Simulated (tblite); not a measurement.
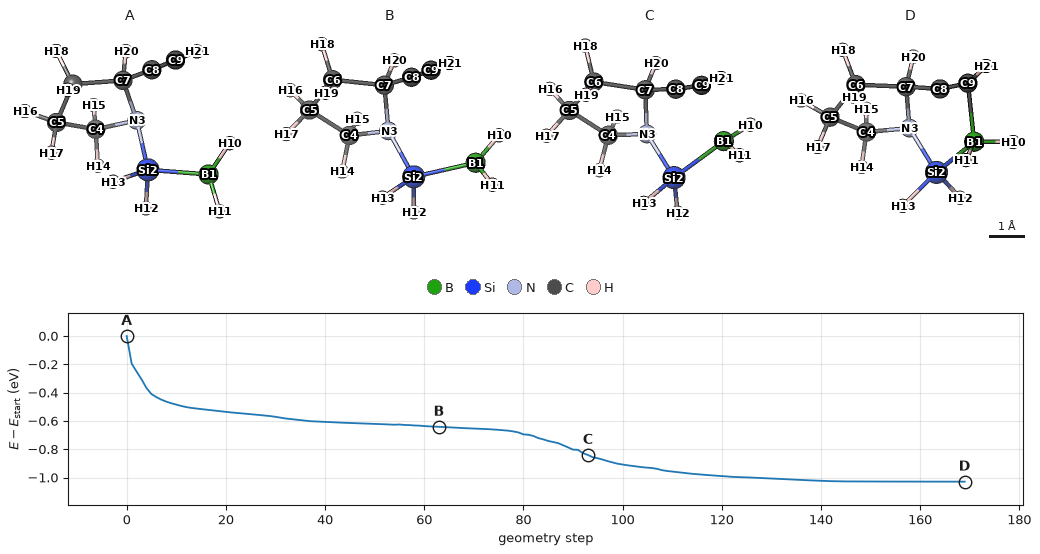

Frames of a relaxation of C₆H₁₂BNSi, marked on the history of the run. The picture is a ball-and-stick view, seen at a tilt.

Computed with tblite 0.8.0, GFN2-xTB geometry optimisation, gas phase. 

> What happens along the run?

After 169 geometry steps the energy has fallen by 1.029 eV. The atom that moves furthest after the best rigid fit is H11 (2.12 Å). Largest moves by element: H 2.12 Å, B 1.15 Å, C 0.78 Å, N 0.34 Å, Si 0.31 Å. Among the contacts that change: B1–C9 3.650 → 1.786 Å, B1–C8 3.483 → 1.884 Å, Si2–C8 3.069 → 2.633 Å, B1–Si2 1.935 → 2.007 Å. New bonds form: B1–C9 (3.65 → 1.79 Å). Among the angles between lasting bonds that change: C8–C9–H21 179.7° → 158.3°, Si2–N3–C4 106.8° → 125.0°, Si2–B1–H10 123.8° → 108.5°. Among other motions, torsion angles change about Si2–N3 by about 45°. The run took 2.8 s on 1 thread of Arm Neoverse N1 (shared host). From step 0 to 63: H atoms move most (1.01 Å), energy −0.641 eV. From step 63 to 93: H11 moves most (1.00 Å), energy −0.199 eV. From step 93 to 169: H11 moves most (1.10 Å), energy −0.189 eV.

| step | E − E(0), eV |
| --- | --- |
| 0 | 0.0000 |
| 1 | -0.1947 |
| 2 | -0.2512 |
| 3 | -0.3063 |
| 4 | -0.3675 |
| 5 | -0.4103 |
| 6 | -0.4316 |
| 7 | -0.4496 |
| 8 | -0.4635 |
| 9 | -0.4747 |
| 10 | -0.4845 |
| 18 | -0.5276 |
| 27 | -0.5586 |
| 35 | -0.5939 |
| 43 | -0.6111 |
| 52 | -0.6233 |
| 60 | -0.6360 |
| 69 | -0.6520 |
| 77 | -0.6687 |
| 85 | -0.7411 |
| 94 | -0.8564 |
| 102 | -0.9178 |
| 110 | -0.9572 |
| 119 | -0.9868 |
| 127 | -1.0017 |
| 136 | -1.0165 |
| 144 | -1.0265 |
| 152 | -1.0279 |
| 161 | -1.0285 |
| 169 | -1.0288 |
